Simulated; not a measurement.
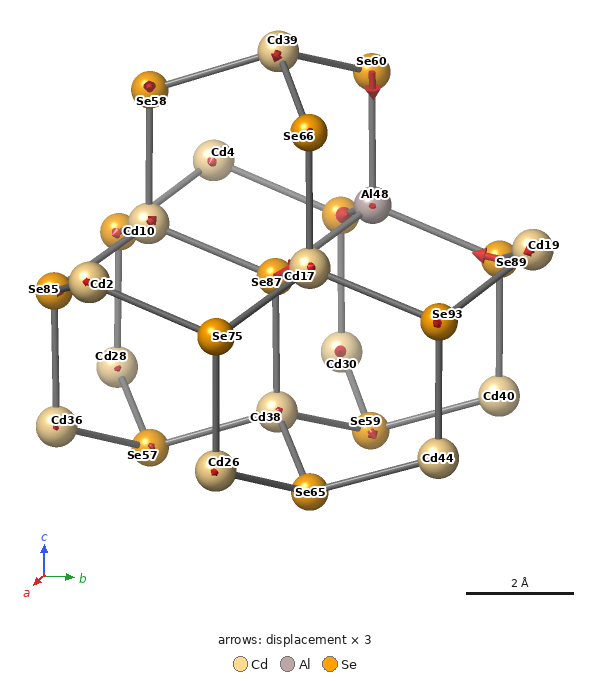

This is a relaxation of a defect cell of composition Cd₄₇AlSe₄₈ (cell charge −1). The starting structure is drawn; red arrows show the displacements, 3 times their true length.

A ball-and-stick model of the atoms within 5.8 Å of the atom that moves most (axes of the cell of the calculation (origin shifted)), seen slightly off an axis.

The calculation used DFT, PBEsol, PAW, plane waves. Settings: plane-wave cutoff 420 eV; k-point mesh 1 × 1 × 1; mesh shifted by (0.25, 0.25, 0.25); no spin polarisation; atoms relaxed in a fixed cell; force threshold 0.03 eV/Å; at most 80 steps.

Question: Atoms of which element are displaced furthest, and by how much?

Answer: Selenium: up to 0.23 Å, against 0.10 Å for cadmium.

Question: What happened in the run?

Answer: The largest move is that of a Se atom, 0.23 Å along [−3 2 1]. By element the largest moves are Se 0.23 Å, Cd 0.10 Å, Al 0.03 Å. The lattice vectors keep their values. Some distances before and after: Al–Se 2.671 → 2.438 Å, Al–Se 2.634 → 2.439 Å, Al–Se 2.618 → 2.434 Å, Cd–Se 2.605 → 2.697 Å. Bond angles that change, for instance: Cd–Se–Al 108.1° → 113.5°, Cd–Se–Cd 110.8° → 106.5°, Se–Cd–Se 111.8° → 107.7°. After 3 geometry steps the energy has fallen by 0.866 eV per cell of the calculation. Largest force component: 1.1 eV/Å at the start, 0.021 eV/Å at the end.

Limits of the set-up: the cell is charged, on a uniform background, and energies carry no finite-size correction.

Time and hardware: the PBEsol relaxation behind this (96 atoms in its input) took 16 s of wall time on one NVIDIA GB300 GPU, with 8 threads of Arm Neoverse V2. Command: `dft run in.yaml --threads 8 --pin off --max-ram 118750MiB --runs-dir r --events-out ev --progress --plain --backend cuda --devices 0,`. The host was shared, so the time is rough. The program was a development build.
